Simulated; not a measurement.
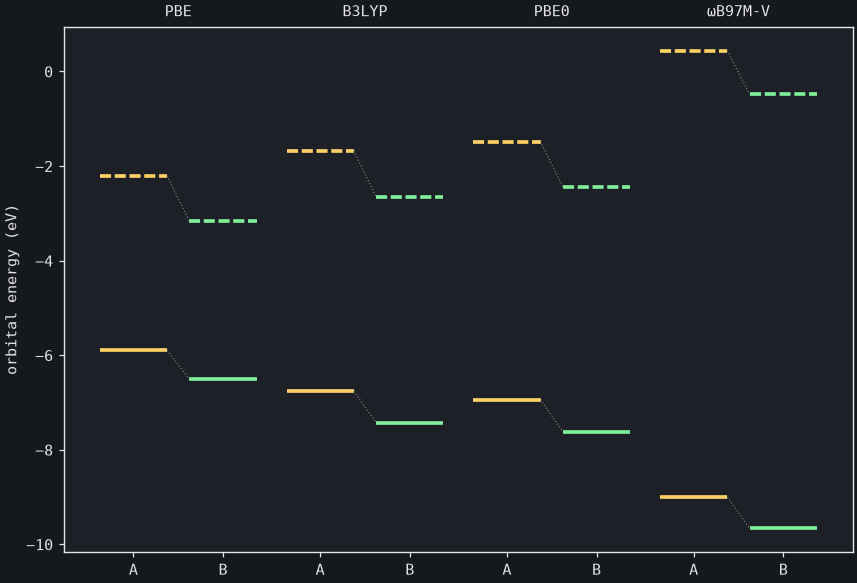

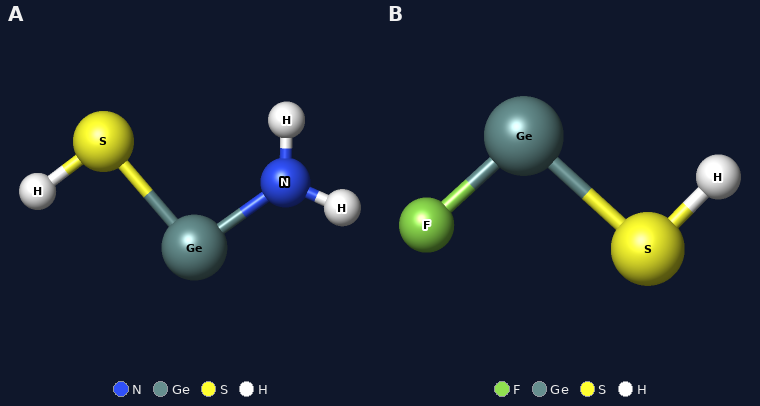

One change: A, GeNH₃S (SMILES [NH2][Ge][SH]), becomes B, GeHSF (SMILES [F][Ge][SH]). NH₂ on Ge is replaced by F. HOMO (solid) and LUMO (dashed) computed in def2-TZVPP at PBE0-D4/def2-TZVP geometries, both minima by their frequencies, gas phase. Empty levels above zero depend strongly on the basis.

**What does the change do to HOMO and LUMO?**

PBE: the HOMO falls by 0.61 eV, the LUMO falls by 0.96 eV, and the separation goes from 3.69 to 3.34 eV. B3LYP: the HOMO falls by 0.67 eV, the LUMO falls by 0.98 eV, and the separation goes from 5.08 to 4.77 eV. PBE0: the HOMO falls by 0.68 eV, the LUMO falls by 0.96 eV, and the separation goes from 5.46 to 5.17 eV. ωB97M-V: the HOMO falls by 0.66 eV, the LUMO falls by 0.93 eV, and the separation goes from 9.44 to 9.18 eV.

**Do the functionals agree on the effect?**

They agree on the direction for both levels; the HOMO shift lies between −0.68 and −0.61 eV and the LUMO shift between −0.98 and −0.93 eV, while the separations themselves differ by up to 5.8 eV between functionals.
